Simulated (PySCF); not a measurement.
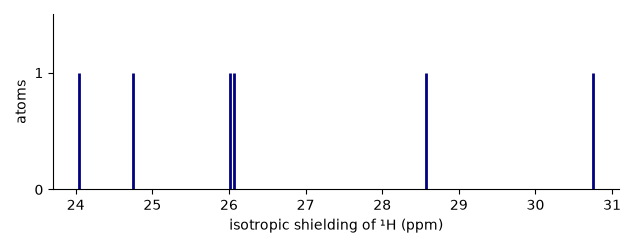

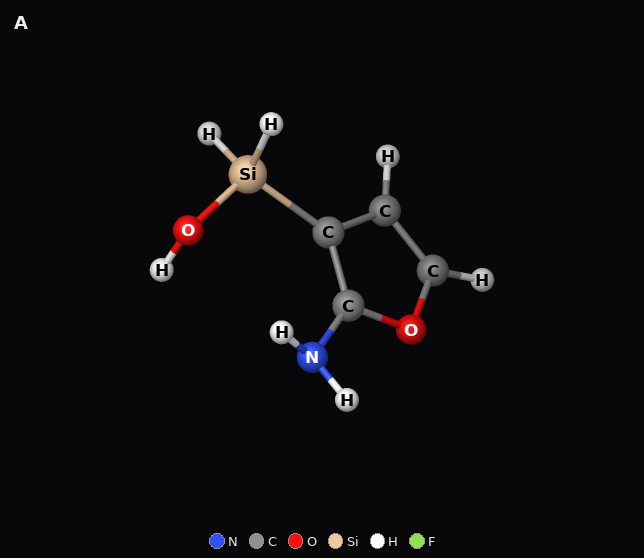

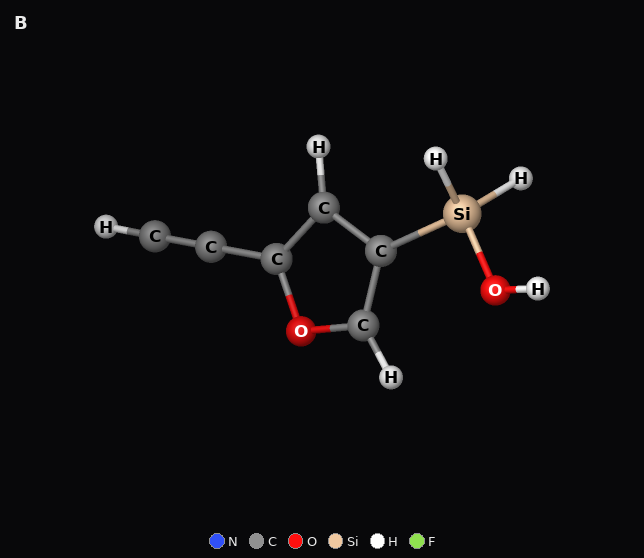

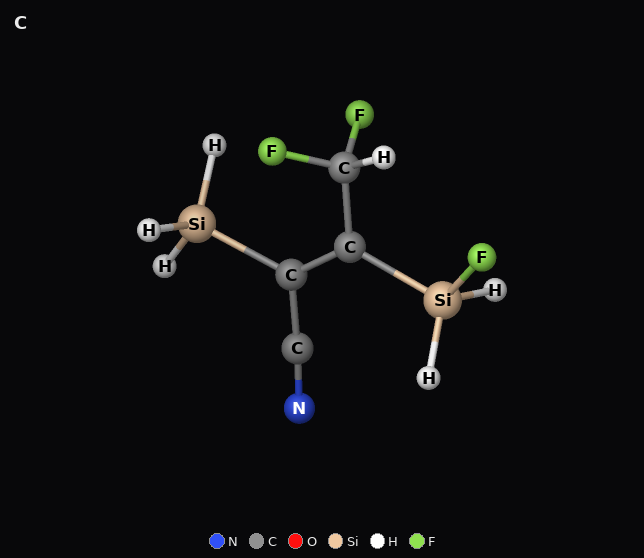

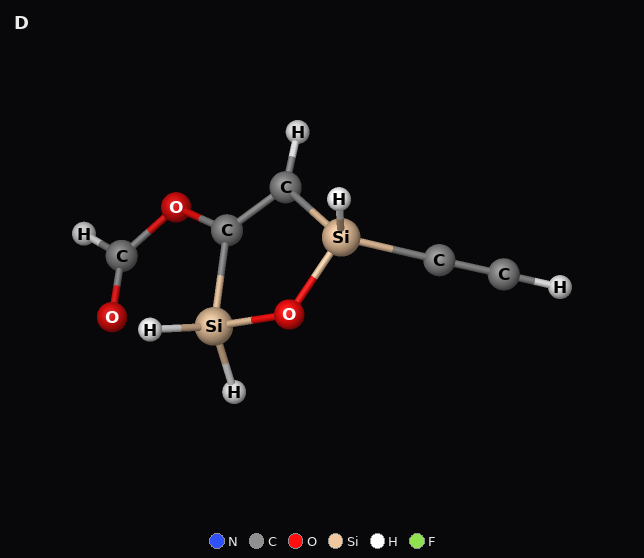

The sticks are computed shieldings of one of the molecules, for one fixed geometry (GFN2-xTB) with near-equal lines merged to their mean. Low shielding means a high chemical shift. Method: GIAO PBE0/pcSseg-1 NMR shielding, non-relativistic, gas phase (PySCF 2.14.0).

**Match the spectrum to a structure.**

B, `C#Cc1cc([SiH2]O)co1`. Its 6 H atoms give lines at 24.04, 24.75, 26.01, 26.07, 28.58, 30.75 ppm.

The geometry is semi-empirical. Around Si such bond lengths and angles can be off by a tenth of an ångström or more and by several degrees, and values that hang on the shape move with them.

Timing: 4 timed runs behind this (PBE0/pcSseg-1 NMR shielding; inputs of 15 to 16 atoms) needed 47 to 87 s of wall time each, on one thread of Arm Neoverse N1. The hosts were shared with other jobs.
